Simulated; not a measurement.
## Sb2B3N: single-point calculation (part 1 of 2)

Sb2B3N (I-4m2, 6 atoms in the cell), computed with DFT, HSE06, plane waves, PAW, no spin polarisation (unnamed code).

The structure was built on a prototype by a generator; it need not be a known phase. The geometry comes from this level: r2SCAN. Figures and captions count atoms from 1; the log counts them from 0 in places.

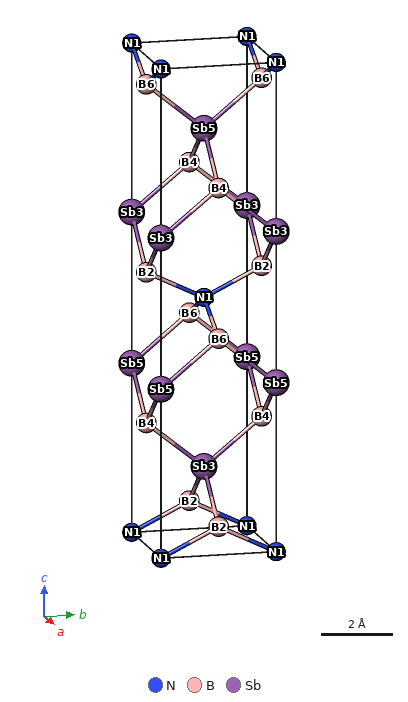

*The input geometry (ball-and-stick view of the cell 2 times as large as that of the calculation, set on its symmetry axes, seen slightly off an axis; atoms are numbered from 1 in the order of the input).*

The input
```yaml
crystal:
  lattice:
    - [-1.6983340847, 1.6983340847, 7.1695155551]
    - [1.6983340847, -1.6983340847, 7.1695155551]
    - [1.6983340847, 1.6983340847, -7.1695155551]
  atoms:
    - { symbol: "N", position: [0.0, 0.0, 0.0] }
    - { symbol: B, position: [0.5578995056, 0.0578995056, 0.5] }
    - { symbol: Sb, position: [0.6545415385, 0.6545415385, 0.0] }
    - { symbol: B, position: [0.25, 0.75, 0.5] }
    - { symbol: Sb, position: [0.3454584615, 0.3454584615, 0.0] }
    - { symbol: B, position: [0.9421004944, 0.4421004944, 0.5] }
kpoints:
  mp_grid: { grid: [6, 6, 6] }
  band_path:
    path:
      - [0.0, 0.0, 0.0]
      - [0.0, 0.0, 0.5]
      - [0.25, 0.25, 0.25]
      - [0.0, 0.5, 0.0]
      - [0.5, 0.5, -0.5]
      - [0.2640283514, 0.7359716486, -0.2640283514]
      - [-0.2640283514, 0.2640283514, 0.2640283514]
      - [-0.0280567029, 0.0280567029, 0.5]
      - [0.5, 0.5, -0.0280567029]
      - [0.25, 0.25, -0.25]
    npoints: 1
hamiltonian:
  xc: hse06
scf:
  occupations: { method: fermi_dirac, width: 0.02 }
  n_extra_bands: 5
output:
  forces: true
  stress: true
  eigenvalues: true
```

Command:
```bash
dft run input.yaml --threads 4 --pin off --max-ram 6451MiB --backend cpu --events-out ev --progress --plain --runs-dir out
```

Log
```
Warning: output.stress: scf.convergence.dr2_threshold = 1e-7 eV (the SCF's general default) is looser than the 6e-10 eV advised for a printed stress (1e-10 eV for each atom of the cell: 6). What an SCF threshold leaves in a stress goes as its square root, and in the free energy as the threshold itself, and one threshold admits the most on a small cell: of the crystals measured, under no hybrid functional and no lock of the moments, on runs that ended without the residual-converged pass, on stresses that held no estimate of that error, the worst erred by over 100 MPa in a component at 1e-7 eV an atom and by under 5 at 1e-10. Set scf.convergence.dr2_threshold to 6e-10 eV or tighter. The threshold is an SCF's pass mark: one that does not reach it within its budget of iterations ends unconverged, or closes short of it on a stop that the run arms, and scf.convergence.dr2_threshold's page says what that costs each kind of run
Warning: output.stress: scf.exx.energy_threshold = 1e-6 eV is looser than the 6e-8 eV advised for a stress under a hybrid functional (1e-8 eV for each atom of the cell: 6). Every SCF of the exchange loop can meet its threshold on dr2 while the loop round them stops early: no threshold on dr2 bounds what that leaves in the stress. Set scf.exx.energy_threshold to 6e-8 eV or tighter. The threshold is the loop's pass mark: a loop that does not reach it within its budget of cycles ends unconverged, and scf.exx.energy_threshold's page has the law
basis.fft_grid_basis auto: the FFT boxes are laid along the combinations [[1, 0, 1], [0, 1, 1], [0, 0, 1]] of the cell's own vectors, 3.397, 3.397 and 7.561 Å long. The dense box has 24×24×54 points. Along the cell's own vectors, as sized, it would have 54×54×54, 5.06 times as many. Of the 8 symmetry operations that the crystal satisfies within crystal.symmetry.tolerance (time reversal apart; of a slab, those that keep its plane) the dense box along the cell's own vectors carries 8, and the one as laid loses 6 of those. basis.fft_grid_basis: typed keeps the cell's own vectors: state it where this run's energies or levels are differenced outside the engine with another run's, or held beside a run that keeps those vectors.
scf.n_extra_bands = 5 over 22 filled bands (N_el = 44.0): the run solves 27 bands
Engine: dft, aarch64-unknown-linux-gnu
Pseudopotentials: kind: paw
Pseudopotential: N, paw, valence charge 5, recommended cutoff 420 eV (normal), N.paw
Pseudopotential: B, paw, valence charge 3, recommended cutoff 420 eV (normal), B.paw
Pseudopotential: Sb, paw, valence charge 15, recommended cutoff 420 eV (normal), Sb.paw
Functional definition: HSE06
  parameter a = 0.25
  parameter omega = 0.11/bohr
  exchange = pbe_x - a*pbe_x_sr(omega) + a*exact_x_sr(omega)
  correlation = pbe_c
Crystal: 6 atoms, lattice volume = 82.717 Å³
Basis set: ecut = 420 eV, 1615 PW (Γ), FFT grids on a1+a3, a2+a3, a3, exchange–correlation on 48×48×108 points (8 copies of the dense FFT grid, shifted against one another)
Bands: 27, of which v1, the nominal top of the filled ones, is band 22 counted from 1 (21 counted from 0)
Symmetry: 8 space group operations
Space group: I-4m2 (ITA 119), of the structure as read, at distance tolerance 4.4e-5 Å
k-points: 30 of 216 (time reversal used)
Non-local potential: N, projectors of the file, l = 0: 2, l = 1: 2, l = 2: 1
Non-local potential: B, projectors of the file, l = 0: 2, l = 1: 2, l = 2: 1
Non-local potential: Sb, projectors of the file, l = 0: 2, l = 1: 2, l = 2: 2, l = 3: 2
PAW form: soft (Blöchl's): semilocal exchange-correlation on the pseudo side does not see the compensation charge
PAW frozen core: N, regenerated for the run's functional, and the local potential with it (the file was generated under x = pbe(κ = 0.804, μ = 0.2195149727645171), c = pbe(β = 0.06672455060314922))
PAW frozen core: B, regenerated for the run's functional, and the local potential with it (the file was generated under x = pbe(κ = 0.804, μ = 0.2195149727645171), c = pbe(β = 0.06672455060314922))
PAW frozen core: Sb, regenerated for the run's functional, and the local potential with it (the file was generated under x = pbe(κ = 0.804, μ = 0.2195149727645171), c = pbe(β = 0.06672455060314922))
PAW one-centre angular grid: N, 110 points (default); XC on 64 Gauss nodes
PAW one-centre angular grid: B, 110 points (default); XC on 64 Gauss nodes
PAW one-centre angular grid: Sb, 590 points (default); XC on 64 Gauss nodes
Initial density: superposition of atomic densities (neutral atoms: chi_scale 0, normalization atom), corrected by the library's trained network
Initial wavefunctions: pseudopotential atomic-orbital guess
Functional: x = pbe(κ = 0.804, μ = 0.2195149727645171), c = pbe(β = 0.06672455060314922), warm-up for x = pbe(κ = 0.804, μ = 0.2195149727645171) + 0.25 (exact − pbe) at short range (hse, ω = 0.20786987370883472 Å⁻¹), c = pbe(β = 0.06672455060314922); HSE06 as pw.x's `hse` composes it (authors' and Libxc's form: `xc: wpbeh`)
SCF iter   1: F=—  HF=-13816.131789 eV  |F-HF|=—  |Δ(HF+E_count)|=         —  Δρ=6.41e-3  dr2=1.16e-1  ethr=1.77e-3  ⟨swp⟩=9.4  Hψ=3527  notcnv=0
preconditioner: auto → Kerker (q_TF=auto, 2.456 Å⁻¹)  [metal: Δε(μ)=0.010 eV  Ē_g=9.685 eV  σ=0.020 eV  W_gap=0.12  n_scr=20 (ndim 8)  ℏωp=20.0 eV  f_vac=0.000  D(μ)=1.43/eV (n_scr^D=4)]
SCF iter   2: F=—  HF=-13816.122188 eV  |F-HF|=—  |Δ(HF+E_count)|=   9.60e-3  Δρ=3.67e-3  dr2=4.86e-2  ethr=2.63e-4  ⟨swp⟩=3.6  Hψ=1713  notcnv=0  defer=36
iter 3 solved again at ethr=1.04e-5 eV; its pass at ethr=1.10e-4 eV (dr2=4.58e-3 eV) is discarded
SCF iter   3: F=—  HF=-13816.116461 eV  |F-HF|=—  |Δ(HF+E_count)|=   5.73e-3  Δρ=1.59e-3  dr2=4.55e-3  ethr=1.04e-5  ⟨swp⟩=2.7  Hψ=3648  notcnv=0  defer=12
SCF iter   4: F=—  HF=-13816.115744 eV  |F-HF|=—  |Δ(HF+E_count)|=   7.17e-4  Δρ=8.35e-4  dr2=9.26e-4  ethr=1.03e-5  ⟨swp⟩=4.2  Hψ=1880  notcnv=0  defer=12
SCF iter   5: F=—  HF=-13816.115644 eV  |F-HF|=—  |Δ(HF+E_count)|=   1.00e-4  Δρ=3.68e-4  dr2=2.13e-4  ethr=2.10e-6  ⟨swp⟩=3.2  Hψ=1850  notcnv=0  defer=2
SCF iter   6: F=—  HF=-13816.115610 eV  |F-HF|=—  |Δ(HF+E_count)|=   3.37e-5  Δρ=1.25e-4  dr2=3.04e-5  ethr=4.84e-7  ⟨swp⟩=2.7  Hψ=1536  notcnv=0  defer=1
SCF iter   7: F=—  HF=-13816.115616 eV  |F-HF|=—  |Δ(HF+E_count)|=   5.69e-6  Δρ=7.07e-5  dr2=7.51e-6  ethr=6.91e-8  ⟨swp⟩=4.0  Hψ=1892  notcnv=0  defer=1
SCF iter   8: F=—  HF=-13816.115615 eV  |F-HF|=—  |Δ(HF+E_count)|=   7.86e-7  Δρ=1.64e-5  dr2=3.20e-7  ethr=1.71e-8  ⟨swp⟩=3.1  Hψ=1615  notcnv=0
SCF iter   9: F=—  HF=-13816.115615 eV  |F-HF|=—  |Δ(HF+E_count)|=   1.31e-7  Δρ=5.58e-6  dr2=4.22e-8  ethr=7.27e-10  ⟨swp⟩=4.0  Hψ=2114  notcnv=0
SCF iter  10: F=—  HF=-13816.115615 eV  |F-HF|=—  |Δ(HF+E_count)|=   4.04e-9  Δρ=1.62e-6  dr2=4.37e-9  ethr=9.59e-11  ⟨swp⟩=3.0  Hψ=1564  notcnv=0
SCF iter  11: F=-13816.115615 eV  HF=-13816.115615 eV  |F-HF|=4.00e-10  |Δ(HF+E_count)|=  9.93e-10  Δρ=6.67e-7  dr2=5.51e-10  ethr=9.93e-12  ⟨swp⟩=4.0  Hψ=2184  notcnv=0
SCF 1 converged in 11 iterations: F = -13816.115615 eV  dr2 = 5.51e-10
  greatest PAW one-centre occupation: 0.996 electrons in one spin orbital (limit 2), on the Sb atom at site 2 (counted from 0), in its partial waves of l = 2
Initial density: handed on by an earlier stage of this run
Initial wavefunctions: those handed on with the density
Functional: x = pbe(κ = 0.804, μ = 0.2195149727645171) + 0.25 (exact − pbe) at short range (hse, ω = 0.20786987370883472 Å⁻¹), c = pbe(β = 0.06672455060314922); HSE06 as pw.x's `hse` composes it (authors' and Libxc's form: `xc: wpbeh`)
Exchange kernel: α = 0.2500, screened, ω = 0.2079 Å⁻¹, Wigner–Seitz truncation, v(0) = 1046.0667 eV·Å³, q-mesh 6×6×6, nearest image of the exchange supercell L = 20.38 Å, pair-density grid 24×24×48, without the augmentation charges, whose exchange is taken in its separable form by FFT convolution over the k-point mesh (the finest that the files' search goes to), smooth part of the exact exchange by density-matrix convolution
Frozen-core exchange: fock
iter 1 solved again at ethr=5.16e-5 eV; its pass at ethr=1.00e-1 eV (dr2=2.27e-2 eV) is discarded
SCF iter   1: F=—  HF=-13824.754832 eV  |F-HF|=—  |Δ(HF+E_count)|=         —  Δρ=7.06e-3  dr2=3.38e-2  ethr=5.16e-5  ⟨swp⟩=5.3  Hψ=4461  notcnv=0
preconditioner: auto → none  [insulator: Δε(μ)=0.178 eV  Ē_g=11.218 eV  σ=0.020 eV  W_gap=0.64  n_scr=20 (ndim 8)  ℏωp=20.0 eV  f_vac=0.000  D(μ)=0.33/eV (n_scr^D=0)]
SCF iter   2: F=—  HF=-13824.745057 eV  |F-HF|=—  |Δ(HF+E_count)|=   9.77e-3  Δρ=3.03e-3  dr2=1.04e-2  ethr=5.16e-5  ⟨swp⟩=4.3  Hψ=2249  notcnv=0
SCF iter   3: F=—  HF=-13824.744122 eV  |F-HF|=—  |Δ(HF+E_count)|=   9.35e-4  Δρ=1.64e-3  dr2=7.53e-3  ethr=1.67e-5  ⟨swp⟩=4.7  Hψ=2241  notcnv=0
SCF iter   4: F=—  HF=-13824.758626 eV  |F-HF|=—  |Δ(HF+E_count)|=   1.45e-2  Δρ=1.41e-3  dr2=1.60e-3  ethr=1.30e-5  ⟨swp⟩=4.9  Hψ=2335  notcnv=0
SCF iter   5: F=—  HF=-13824.758274 eV  |F-HF|=—  |Δ(HF+E_count)|=   3.51e-4  Δρ=4.83e-4  dr2=2.99e-4  ethr=3.35e-6  ⟨swp⟩=3.1  Hψ=1823  notcnv=0
SCF iter   6: F=—  HF=-13824.758823 eV  |F-HF|=—  |Δ(HF+E_count)|=   5.49e-4  Δρ=3.80e-4  dr2=2.57e-4  ethr=4.88e-7  ⟨swp⟩=4.5  Hψ=2123  notcnv=0
SCF iter   7: F=—  HF=-13824.758771 eV  |F-HF|=—  |Δ(HF+E_count)|=   5.23e-5  Δρ=1.07e-4  dr2=1.22e-5  ethr=4.88e-7  ⟨swp⟩=3.4  Hψ=1635  notcnv=0
SCF iter   8: F=—  HF=-13824.758804 eV  |F-HF|=—  |Δ(HF+E_count)|=   3.32e-5  Δρ=1.30e-4  dr2=1.99e-5  ethr=1.47e-8  ⟨swp⟩=4.4  Hψ=2377  notcnv=0
SCF iter   9: F=-13824.758799 eV  HF=-13824.758800 eV  |F-HF|=1.14e-6  |Δ(HF+E_count)|=   4.14e-6  Δρ=2.58e-5  dr2=1.67e-6  ethr=1.47e-8  ⟨swp⟩=4.0  Hψ=1908  notcnv=0
SCF 2 stopped early in 9 iterations: F = -13824.758799 eV  dr2 = 1.67e-6
  Residual-converged pass: ⟨swp⟩=4.0  Hψ=2314  notcnv=0  max |occ|·‖R‖ = 6.6e-6 eV (tolerance 6.7e-6 eV)  dr2=1.74e-6  dr2_onsite=4.08e-8  max |Δocc| = 9.6e-9
hybrid outer 1: dexx = +1.846e-2 eV, tail = 5.60e-5 eV
Exchange kernel: α = 0.2500, screened, ω = 0.2079 Å⁻¹, Wigner–Seitz truncation, v(0) = 1046.0667 eV·Å³, q-mesh 6×6×6, nearest image of the exchange supercell L = 20.38 Å, pair-density grid 24×24×48, without the augmentation charges, whose exchange is taken in its separable form by FFT convolution over the k-point mesh (the finest that the files' search goes to), smooth part of the exact exchange by density-matrix convolution
Frozen-core exchange: fock
SCF iter   1: F=—  HF=-13824.758678 eV  |F-HF|=—  |Δ(HF+E_count)|=         —  Δρ=3.30e-5  dr2=1.48e-6  ethr=6.36e-7  ⟨swp⟩=5.2  Hψ=1890  notcnv=0
preconditioner: auto → none  [insulator: Δε(μ)=0.165 eV  Ē_g=11.223 eV  σ=0.020 eV  W_gap=0.53  n_scr=20 (ndim 8)  ℏωp=20.0 eV  f_vac=0.000  D(μ)=0.26/eV (n_scr^D=0)]
SCF iter   2: F=—  HF=-13824.758678 eV  |F-HF|=—  |Δ(HF+E_count)|=   2.85e-7  Δρ=1.69e-5  dr2=2.67e-7  ethr=2.60e-9  ⟨swp⟩=4.4  Hψ=2136  notcnv=0
SCF iter   3: F=—  HF=-13824.758679 eV  |F-HF|=—  |Δ(HF+E_count)|=   6.77e-7  Δρ=8.40e-6  dr2=7.25e-8  ethr=4.04e-10  ⟨swp⟩=4.8  Hψ=2232  notcnv=0  defer=5
SCF iter   4: F=—  HF=-13824.758679 eV  |F-HF|=—  |Δ(HF+E_count)|=   1.48e-8  Δρ=1.66e-6  dr2=4.26e-9  ethr=1.54e-10  ⟨swp⟩=3.3  Hψ=1862  notcnv=0  defer=1
SCF iter   5: F=—  HF=-13824.758679 eV  |F-HF|=—  |Δ(HF+E_count)|=   1.20e-8  Δρ=9.41e-7  dr2=1.14e-9  ethr=7.51e-12  ⟨swp⟩=5.0  Hψ=2287  notcnv=0  defer=11
SCF iter   6: F=-13824.758679 eV  HF=-13824.758679 eV  |F-HF|=7.28e-11  |Δ(HF+E_count)|=  3.46e-10  Δρ=3.21e-7  dr2=1.54e-10  ethr=2.41e-12  ⟨swp⟩=3.1  Hψ=1657  notcnv=0  defer=1
SCF 3 converged in 6 iterations: F = -13824.758679 eV  dr2 = 1.54e-10
  Residual-converged pass: ⟨swp⟩=3.7  Hψ=2106  notcnv=0  max |occ|·‖R‖ = 2.7e-7 eV (tolerance 2.7e-7 eV)  dr2=1.42e-10  dr2_onsite=4.38e-12  max |Δocc| = 1.3e-12
```

Cost: the HSE06 single point behind this (6 atoms in its input) took 3.8 min of wall time on 4 threads of Arm Neoverse V1, with a peak memory of 3.7 GiB. The host was shared, so the time is rough. The unnamed code was a development build.
